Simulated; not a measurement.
**CdS (Hawleyite): converging the G0W0 gap**

Wanted: a G0W0 gap for CdS (Hawleyite) that is converged in bands and cutoff, or an estimate of the limit.

Program: an electronic-structure code. Level of theory: G0W0 on PBE, plane waves, PAW; PAW set soft_1. Results are calculated unless marked as measured.

## 1. The structure

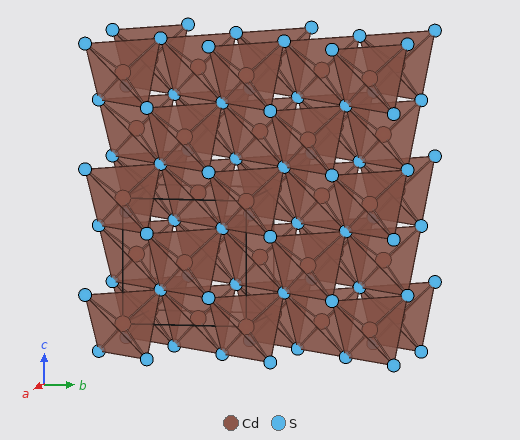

Start, viewed slightly off an axis; cadmium brown, sulfur blue. 1×2×2 cells are drawn. This picture shows the conventional cell, with its axes. Some periodic images of atoms are drawn too.

The cell and positions come from the Crystallography Open Database and are kept as given unless a step says otherwise.

## 2. 52 empty bands, screening to 60 eV

Now the one-shot GW correction: screening in the RPA, then the self-energy of the levels asked for. This step takes PAW set soft_1 files.

Contents of input.yaml:

```yaml
crystal:
  lattice:
    - [0.0, 2.9165, 2.9165]
    - [2.9165, 0.0, 2.9165]
    - [2.9165, 2.9165, 0.0]
  atoms:
    - { symbol: Cd, position: [0.0, 0.0, 0.0] }
    - { symbol: S, position: [0.25, 0.25, 0.25] }
kpoints:
  mp_grid: { grid: [4, 4, 4] }
hamiltonian:
  xc: pbe
  pseudopotentials: { kind: paw, paw: { folder: soft_1 } }
scf:
  occupations: { method: fixed }
gw:
  n_empty_bands: 52
  ecut_chi: 60
  qp_bands: [v2, c2]
  qp_kpoints: band_edges
  screening: { model: contour_deformation }
```

Started as:

```sh
> dft run input.yaml --threads 3 --pin off --max-ram 92160MiB --backend cuda --events-out ev --progress --plain --runs-dir out --devices 1 --max-vram 13GiB
```

Numbers of over 12 decimals in the logs are rounded to 6 here.

Log:

```text
GPUs: using 1 of 1 available (devices: 1).
Engine: dft, x86_64-unknown-linux-gnu
Pseudopotentials: kind: paw
Pseudopotential: Cd, paw, valence charge 20, recommended cutoff 420 eV (normal), soft_1/Cd.paw
Pseudopotential: S, paw, valence charge 6, recommended cutoff 420 eV (normal), soft_1/S.paw
Functional definition: PBE
  parameter kappa = 0.804
  parameter beta = 0.066725
  exchange = pbe_x(kappa = kappa, mu = beta*pi^2/3)
  correlation = pbe_c(beta = beta)
device memory: the entry about to start is reckoned to put 0.8 GiB on a device that reports 70.3 GiB free (of which the cap on the GPU budget leaves the run 13.0 GiB)
GPU FFT provider: cuFFT
GPU libraries: cuBLAS 13.8.2, cuFFT 12.4.0, cuSOLVER 12.3.4
Crystal: 2 atoms, lattice volume = 49.615 Å³
Basis set: ecut = 420 eV, 941 PW (Γ)
Bands: 17, of which v1, the nominal top of the filled ones, is band 13 counted from 1 (12 counted from 0)
Symmetry: 24 space group operations
Space group: F-43m (ITA 216), of the structure as read, at distance tolerance 3.7e-5 Å
k-points: 8 of 64 (time reversal used)
Non-local potential: Cd, projectors of the file, l = 0: 3, l = 1: 2, l = 2: 2, l = 3: 1
Non-local potential: S, projectors of the file, l = 0: 2, l = 1: 2, l = 2: 1
PAW form: soft (Blöchl's): semilocal exchange-correlation on the pseudo side does not see the compensation charge
PAW one-centre angular grid: Cd, 590 points (default); XC on 64 Gauss nodes
PAW one-centre angular grid: S, 110 points (default); XC on 64 Gauss nodes
Initial density: superposition of atomic densities (chi_scale 0.1, normalization cell, long waves kept (reshape's long-wave potential 0.00 eV rms))
Initial wavefunctions: pseudopotential atomic-orbital guess
GPU buffer pool allocated for 27000 grid points (all kernels)
GPU transforms: local potential and band sums: pruned to the plane-wave sphere, on 27×27×27
Functional: x = pbe(κ = 0.804, μ = 0.219515), c = pbe(β = 0.066725)
SCF iter   1: F=—  HF=-9157.928489 eV  |F-HF|=—  |Δ(HF+E_count)|=         —  Δρ=2.88e-2  dr2=3.71e-1  ethr=3.10e-3  ⟨swp⟩=5.4  Hψ=614  notcnv=0  defer=12
preconditioner: auto → none  [insulator: Δε(μ)=1.365 eV  Ē_g=12.585 eV  n_scr=14 (ndim 8)  ℏωp=22.4 eV  f_vac=0.063  ε∞_Penn≈4.2]
SCF iter   2: F=—  HF=-9157.843325 eV  |F-HF|=—  |Δ(HF+E_count)|=   8.52e-2  Δρ=1.19e-2  dr2=3.49e-2  ethr=1.43e-3  ⟨swp⟩=2.2  Hψ=283  notcnv=0  defer=13
SCF iter   3: F=—  HF=-9157.844917 eV  |F-HF|=—  |Δ(HF+E_count)|=   1.59e-3  Δρ=4.98e-3  dr2=6.28e-3  ethr=1.34e-4  ⟨swp⟩=2.9  Hψ=208  notcnv=0  defer=13
SCF iter   4: F=—  HF=-9157.846169 eV  |F-HF|=—  |Δ(HF+E_count)|=   1.25e-3  Δρ=7.80e-4  dr2=3.57e-4  ethr=2.42e-5  ⟨swp⟩=3.0  Hψ=227  notcnv=0  defer=13
SCF iter   5: F=—  HF=-9157.846054 eV  |F-HF|=—  |Δ(HF+E_count)|=   1.14e-4  Δρ=2.17e-4  dr2=8.94e-6  ethr=1.37e-6  ⟨swp⟩=2.0  Hψ=219  notcnv=0  defer=13
SCF iter   6: F=—  HF=-9157.846062 eV  |F-HF|=—  |Δ(HF+E_count)|=   8.12e-6  Δρ=2.80e-5  dr2=2.59e-7  ethr=3.44e-8  ⟨swp⟩=2.0  Hψ=208  notcnv=0  defer=1
SCF iter   7: F=-9157.846062 eV  HF=-9157.846062 eV  |F-HF|=1.00e-8  |Δ(HF+E_count)|=   1.99e-7  Δρ=5.12e-6  dr2=8.23e-9  ethr=3.85e-10  ⟨swp⟩=5.6  Hψ=527  notcnv=0
SCF 1 converged in 7 iterations: F = -9157.846062 eV  dr2 = 8.23e-9
  greatest PAW one-centre occupation: 1.000 electrons in one spin orbital (limit 2), on the Cd atom at site 0 (counted from 0), in its partial waves of l = 0
device memory: the entry about to start is reckoned to put 1.4 GiB on a device that reports 70.3 GiB free (of which the cap on the GPU budget leaves the run 13.0 GiB)
NSCF: frozen V_eff on 8 k-points
the band table was solved once the SCF had ended and its energy, with any forces and stress, was formed, with the checks that follow a solve (715 applications of the Hamiltonian). They found nothing against the state; the energy, forces and stress were not computed again (output.eigenvalues in the input reference)
device memory: the entry about to start is reckoned to put 1.4 GiB on a device that reports 70.3 GiB free (of which the cap on the GPU budget leaves the run 13.0 GiB)
NSCF: frozen V_eff on 8 k-points
G₀W₀ screening: q 1/8
[... further progress lines ...]
device memory: the entry about to start is reckoned to put 0.3 GiB on a device that reports 66.3 GiB free (of which the cap on the GPU budget leaves the run 13.0 GiB)
NSCF: frozen V_eff on 1 k-points
SCF converged after 7 iterations
Free energy (F): -9157.846062 eV
Harris-Foulkes:  -9157.846062 eV  (|F-HF|=1.00e-8)
Internal energy: -9157.846062 eV  (E = F + TS)
E sigma→0 (E₀):  -9157.846062 eV
Fermi energy:    6.932550 eV
--- Per-component energies (eV) ---
  E_band       = -506.465631
  E_kinetic    = 546.557447
  E_local      = -4039.144147  (includes V_loc(G=0)·N_el)
  E_nonlocal   = 154.535333
  E_hartree    = 1838.526203
  E_xc         = -245.852747
  E_vxc        = -279.262189  (∫ρ·V_xc dr)
  E_paw        = -4707.487193  (= ΣΔE_a)
  E_vpaw       = -566.204483  (= ΣTr[D̂ρ^β])
  E_aug_tail   = 0.000342  (compensation charges beyond the density's cutoff)
  E_ewald      = -2704.981299
  E_smearing   = -0.000000  (= −TS)
  E_closure    = -0.000000  (closes the sum)
  Σ components = -9157.846062   (vs F -9157.846062, Δ=0.00e0)
--- Band table (eV; the first three rows and the last of 8) ---
  k-point 0: bands = [... 9 lower, -0.3321, 6.9325, 6.9325, 6.9325, 8.0660, 13.4450, 13.4450, 13.4450]
  k-point 1: bands = [... 9 lower, -0.3278, 4.4366, 6.5355, 6.5355, 9.7015, 13.1967, 13.9480, 13.9480]
  k-point 2: bands = [... 9 lower, 0.0500, 2.5272, 6.1801, 6.1801, 9.9329, 13.9132, 13.9132, 14.3856]
  k-point 7: bands = [... 9 lower, 0.3012, 3.0274, 4.6649, 4.7431, 12.3472, 12.3512, 14.1428, 14.9590]
--- G₀W₀: contour deformation, 7 samples at zero and on the imaginary axis and 2 off it, 64 q-points, 52 empty bands' worth ---
  eigenvalues of the whole cell's RPA ε∞ on this k-mesh (on a slab, of 1 + 4πα/V) = 10.8037, 10.8037, 10.8037; static W/v taken at q = 0 is 0.092561
  bands read: the sum over 65 bands ends inside a degenerate multiplet in 3 slots, whose members it reads at an even weight; the widest, k=0: bands 65 to 67 (counted from 1) at 1/3 each
  gw.qp_kpoints: band_edges: 6 of 8 stored k-points solved, in 1 pass; an edge of the gap read off the rows below is read off those points alone
    valence top: of the k-points left out ik 5 came nearest to being solved in a further pass, in band 13 (counted from 1, as in the quasiparticle table): it holds the edge there only if its correction is more favourable than any solved in that band by at least 0.770 eV; those differ by 0.266 eV
    conduction bottom: of the k-points left out ik 4 came nearest to being solved in a further pass, in band 14 (counted from 1, as in the quasiparticle table): it holds the edge there only if its correction is more favourable than any solved in that band by at least 2.881 eV; those differ by 0.671 eV
    ik  band        ε_KS         Σx   Σc(E_QP)       V_xc       Z   E_QP_lin       E_QP  E_QP is
     0    12      6.9325   -21.0532     2.6870   -18.1238  0.7320     6.6874     6.6902  root
     0    13      6.9325   -21.0532     2.6870   -18.1238  0.7320     6.6874     6.6902  root
     0    14      8.0660    -8.4245    -3.6091   -12.3928  0.7662     8.4316     8.4251  root
     0    15     13.4450    -6.4456    -4.2998   -11.3159  0.7503    14.0355    14.0154  root
     1    12      6.5355   -20.4407     2.7531   -17.3946  0.7295     6.2382     6.2425  root
     1    13      6.5355   -20.4407     2.7531   -17.3946  0.7295     6.2382     6.2425  root
     1    14      9.7015    -8.5876    -3.7785   -12.8432  0.7584    10.1914    10.1786  root
     1    15     13.1967    -6.9756    -4.2729   -11.7346  0.7429    13.6968    13.6829  root
     2    12      6.1801   -19.8937     2.8295   -16.7299  0.7265     5.8400     5.8458  root
     2    13      6.1801   -19.8937     2.8295   -16.7299  0.7265     5.8400     5.8458  root
     2    14      9.9329    -8.0437    -3.9035   -12.4447  0.7631    10.4446    10.4304  root
     2    15     13.9132    -6.6063    -4.3217   -11.4506  0.7441    14.4532    14.4358  root
     3    12      5.9110   -19.5521     2.8605   -16.3228  0.7247     5.5349     5.5424  root
     3    13      5.9110   -19.5521     2.8605   -16.3228  0.7247     5.5349     5.5424  root
     3    14     10.5173    -8.7446    -3.7888   -13.0017  0.7518    10.9983    10.9856  root
     3    15     11.7375    -6.9234    -4.0399   -11.4633  0.7608    12.2525    12.2376  root
     6    12      5.0522   -18.2791     3.0564   -14.7728  0.7143     4.5901     4.6024  root
     6    13      5.0522   -18.2791     3.0564   -14.7728  0.7143     4.5901     4.6024  root
     6    14     10.4751    -6.4634    -3.5784   -10.2124  0.7710    10.6470    10.6456  root
     6    15     11.2751    -8.7180    -3.9974   -13.3207  0.7563    11.9043    11.8804  root
     7    12      4.6649   -17.0538     2.9871   -13.5795  0.7111     4.1622     4.1777  root
     7    13      4.7431   -19.0587     3.2164   -15.3344  0.7126     4.2184     4.2351  root
     7    14     12.3472    -9.7616    -4.5657   -15.1687  0.7317    13.2550    13.1887  root
     7    15     12.3512    -7.3282    -3.8264   -11.4831  0.7534    12.6854    12.6797  root
```

Run time: 12 s. Hardware: 1 × NVIDIA H100 80GB HBM3 (shared by 6 runs) with 3 threads of AMD EPYC 7R13 (Zen 3), shared host; peak memory 0.99 GiB.

In the SCF lines HF is the Harris–Foulkes energy and dr2 the Hartree energy of the density residual, in eV; the loop may stop once dr2 is under the threshold and the program's other checks hold. Hψ counts applications of the Hamiltonian.

This step gave:

```yaml
bands_summed: 65
rpa_eps_infinity_on_this_mesh_eigenvalues: 10.80, 10.80, 10.80
plane_waves_in_the_screening_matrix: 59
q_points_in_the_mesh: 64
g0w0_gap_on_the_mesh: 1.735 eV
k_of_the_valence_top: 0, 0, 0
k_of_the_conduction_bottom: 0, 0, 0
starting_gap_on_the_mesh: 1.133 eV
z_at_the_valence_top: 0.7320
z_at_the_conduction_bottom: 0.7662
least_direct_g0w0_gap_on_the_computed_points: 1.735 eV
```

The gap on the mesh goes from 1.13 eV to 1.73 eV, a correction of +0.60 eV. Between the two edge states, bare exchange in place of the xc potential would open the gap by 6.90 eV, and correlation takes back 6.30 eV.

## 3. 148 empty bands, screening to 120 eV

Bands and screening cutoff are moved together, since each hides the error of the other.

Changes to input.yaml since step 2:

```diff
@@ -16,4 +16,4 @@
 gw:
-  n_empty_bands: 52
-  ecut_chi: 60
+  n_empty_bands: 148
+  ecut_chi: 120
   qp_bands: [v2, c2]
```

Log:

```text
GPUs: using 1 of 1 available (devices: 1).
[...]
GPU FFT provider: cuFFT
GPU libraries: cuBLAS 13.8.2, cuFFT 12.4.0, cuSOLVER 12.3.4
Crystal: 2 atoms, lattice volume = 49.615 Å³
Basis set: ecut = 420 eV, 941 PW (Γ)
Bands: 17, of which v1, the nominal top of the filled ones, is band 13 counted from 1 (12 counted from 0)
Symmetry: 24 space group operations
[...]
k-points: 8 of 64 (time reversal used)
[...]
GPU buffer pool allocated for 27000 grid points (all kernels)
[...]
SCF iter   1: F=—  HF=-9157.928489 eV  |F-HF|=—  |Δ(HF+E_count)|=         —  Δρ=2.88e-2  dr2=3.71e-1  ethr=3.10e-3  ⟨swp⟩=5.4  Hψ=614  notcnv=0  defer=12
[...]
SCF iter   7: F=-9157.846062 eV  HF=-9157.846062 eV  |F-HF|=1.00e-8  |Δ(HF+E_count)|=   1.99e-7  Δρ=5.12e-6  dr2=8.23e-9  ethr=3.85e-10  ⟨swp⟩=5.6  Hψ=527  notcnv=0
SCF 1 converged in 7 iterations: F = -9157.846062 eV  dr2 = 8.23e-9
[...]
NSCF: frozen V_eff on 8 k-points
[...]
G₀W₀ screening: q 1/8
[... further progress lines ...]
[...]
SCF converged after 7 iterations
Free energy (F): -9157.846062 eV
[...]
Internal energy: -9157.846062 eV  (E = F + TS)
E sigma→0 (E₀):  -9157.846062 eV
Fermi energy:    6.932550 eV
[...]
--- Band table (eV; the first three rows and the last of 8) ---
  k-point 0: bands = [... 9 lower, -0.3321, 6.9325, 6.9325, 6.9325, 8.0660, 13.4450, 13.4450, 13.4450]
  k-point 1: bands = [... 9 lower, -0.3278, 4.4366, 6.5355, 6.5355, 9.7015, 13.1967, 13.9480, 13.9480]
  k-point 2: bands = [... 9 lower, 0.0500, 2.5272, 6.1801, 6.1801, 9.9329, 13.9132, 13.9132, 14.3856]
  k-point 7: bands = [... 9 lower, 0.3012, 3.0274, 4.6649, 4.7431, 12.3472, 12.3512, 14.1428, 14.9590]
[...]
0    12      6.9325   -21.0532     2.3634   -18.1238  0.7267     6.3469     6.3666  root
     0    13      6.9325   -21.0532     2.3634   -18.1238  0.7267     6.3469     6.3666  root
     0    14      8.0660    -8.4245    -3.8550   -12.3928  0.7633     8.1798     8.1792  root
     0    15     13.4450    -6.4456    -4.5549   -11.3159  0.7484    13.7654    13.7603  root
     1    12      6.5355   -20.4407     2.4437   -17.3946  0.7246     5.9096     5.9331  root
     1    13      6.5355   -20.4407     2.4437   -17.3946  0.7246     5.9096     5.9331  root
     1    14      9.7015    -8.5876    -4.0455   -12.8432  0.7554     9.9137     9.9117  root
     1    15     13.1967    -6.9756    -4.5269   -11.7346  0.7404    13.4315    13.4289  root
[...]
7    12      4.6649   -17.0538     2.7525   -13.5795  0.7076     3.9003     3.9431  root
     7    13      4.7431   -19.0587     2.9880   -15.3344  0.7089     3.9621     4.0068  root
     7    14     12.3472    -9.7616    -4.8823   -15.1687  0.7280    12.8899    12.8721  root
     7    15     12.3512    -7.3282    -4.0355   -11.4831  0.7511    12.4712    12.4706  root
```

It took 12 s on 1 × NVIDIA H100 80GB HBM3 (shared by 6 runs) with 3 threads; peak memory 1 GiB.

Numbers from this step:

```yaml
bands_summed: 161
rpa_eps_infinity_on_this_mesh_eigenvalues: 10.75, 10.75, 10.75
plane_waves_in_the_screening_matrix: 169
q_points_in_the_mesh: 64
g0w0_gap_on_the_mesh: 1.813 eV
k_of_the_valence_top: 0, 0, 0
k_of_the_conduction_bottom: 0, 0, 0
starting_gap_on_the_mesh: 1.133 eV
z_at_the_valence_top: 0.7267
z_at_the_conduction_bottom: 0.7633
least_direct_g0w0_gap_on_the_computed_points: 1.813 eV
```

Against the run with 4×4×4 mesh, 52 empty bands, screening to 60 eV, PAW set soft_1 files, the gap moves by +0.08 eV.

## 4. 318 empty bands, screening to 200 eV

Changes to input.yaml since step 3:

```diff
@@ -16,4 +16,4 @@
 gw:
-  n_empty_bands: 148
-  ecut_chi: 120
+  n_empty_bands: 318
+  ecut_chi: 200.0
   qp_bands: [v2, c2]
```

Log:

```text
GPUs: using 1 of 1 available (devices: 1).
[...]
GPU FFT provider: cuFFT
GPU libraries: cuBLAS 13.8.2, cuFFT 12.4.0, cuSOLVER 12.3.4
Crystal: 2 atoms, lattice volume = 49.615 Å³
Basis set: ecut = 420 eV, 941 PW (Γ)
Bands: 17, of which v1, the nominal top of the filled ones, is band 13 counted from 1 (12 counted from 0)
Symmetry: 24 space group operations
[...]
k-points: 8 of 64 (time reversal used)
[...]
1    15     13.1967    -6.9756    -4.6305   -11.7346  0.7397    13.3260    13.3252  root
[...]
7    12      4.6649   -17.0538     2.6520   -13.5795  0.7068     3.7781     3.8426  root
     7    13      4.7431   -19.0587     2.8891   -15.3344  0.7081     3.8408     3.9079  root
     7    14     12.3472    -9.7616    -5.0315   -15.1687  0.7270    12.7310    12.7229  root
     7    15     12.3512    -7.3282    -4.1200   -11.4831  0.7505    12.3861    12.3861  root
[key lines of the parts left out:]
SCF converged after 7 iterations
Free energy (F): -9157.846062 eV
Fermi energy:    6.932550 eV
```

Elapsed: 12 s, on 1 × NVIDIA H100 80GB HBM3 (shared by 6 runs) with 3 threads; peak memory 1.2 GiB.

Numbers from this step:

```yaml
bands_summed: 331
rpa_eps_infinity_on_this_mesh_eigenvalues: 10.74, 10.74, 10.74
plane_waves_in_the_screening_matrix: 331
g0w0_gap_on_the_mesh: 1.848 eV
k_of_the_valence_top: 0, 0, 0
k_of_the_conduction_bottom: 0, 0, 0
starting_gap_on_the_mesh: 1.133 eV
least_direct_g0w0_gap_on_the_computed_points: 1.848 eV
```

Against the run with 4×4×4 mesh, 148 empty bands, screening to 120 eV, PAW set soft_1 files, the gap moves by +0.04 eV.

## 5. Changing the frequency model: 4×4×4 mesh, 148 empty bands, screening to 120 eV, plasmon pole, PAW set soft_1 files

A plasmon pole stands in for the full frequency dependence of the screening; this run shows what that costs in accuracy. Bands and cutoff differ from the step before, so it is read against an earlier run that matches them.

Changes to input.yaml since step 4:

```diff
@@ -16,6 +16,6 @@
 gw:
-  n_empty_bands: 318
-  ecut_chi: 200.0
+  n_empty_bands: 148
+  ecut_chi: 120
   qp_bands: [v2, c2]
   qp_kpoints: band_edges
-  screening: { model: contour_deformation }
+  screening: { model: godby_needs }
```

Log:

```text
GPUs: using 1 of 1 available (devices: 1).
[...]
GPU FFT provider: cuFFT
GPU libraries: cuBLAS 13.8.2, cuFFT 12.4.0, cuSOLVER 12.3.4
Crystal: 2 atoms, lattice volume = 49.615 Å³
Basis set: ecut = 420 eV, 941 PW (Γ)
Bands: 17, of which v1, the nominal top of the filled ones, is band 13 counted from 1 (12 counted from 0)
Symmetry: 24 space group operations
[...]
k-points: 8 of 64 (time reversal used)
[...]
1    15     13.1967    -6.9756    -4.4840   -11.7346  0.8037    13.4723    13.4718  root
[...]
7    12      4.6649   -17.0538     2.5909   -13.5795  0.7793     3.7756     3.7815  root
     7    13      4.7431   -19.0587     2.8425   -15.3344  0.7789     3.8553     3.8613  root
     7    14     12.3472    -9.7616    -4.7564   -15.1687  0.7911    13.0011    12.9980  root
     7    15     12.3512    -7.3282    -4.0625   -11.4831  0.8099    12.4436    12.4436  root
[key lines of the parts left out:]
SCF converged after 7 iterations
Free energy (F): -9157.846062 eV
Fermi energy:    6.932550 eV
```

Wall time 13 s (1 × NVIDIA H100 80GB HBM3 (shared by 6 runs) with 3 threads); peak memory 1.1 GiB; 7.6 s of CPU time.

This step gave:

```yaml
bands_summed: 161
plasmon_pole_fit_frequency: 26.88 eV
rpa_eps_infinity_on_this_mesh_eigenvalues: 10.75, 10.75, 10.75
plane_waves_in_the_screening_matrix: 169
g0w0_gap_on_the_mesh: 1.876 eV
k_of_the_valence_top: 0, 0, 0
k_of_the_conduction_bottom: 0, 0, 0
starting_gap_on_the_mesh: 1.133 eV
least_direct_g0w0_gap_on_the_computed_points: 1.876 eV
```

Against the run with 4×4×4 mesh, 148 empty bands, screening to 120 eV, PAW set soft_1 files, the gap moves by +0.06 eV.

(Part 1 of 2 ends here.)

[Paths, hosts, dates, memory and timing lines, banners, echoed tables and standing remarks are left out of the program output.]

[Logs are printed without paths, hosts, clocks, repeated set-up lines and the standing remarks that a program may print on its own settings, such as how far it seeks lower states.]

[Runs of the session that timed out or met a known fault of the program may be left out.]

[Cells called generated may have been cut or substituted from an entry of the Crystallography Open Database or the Materials Project.]

[Hosts, paths, dates, database ids (printed as entryN), source tags and the programs' standing remarks are cut or masked in the printed files.]
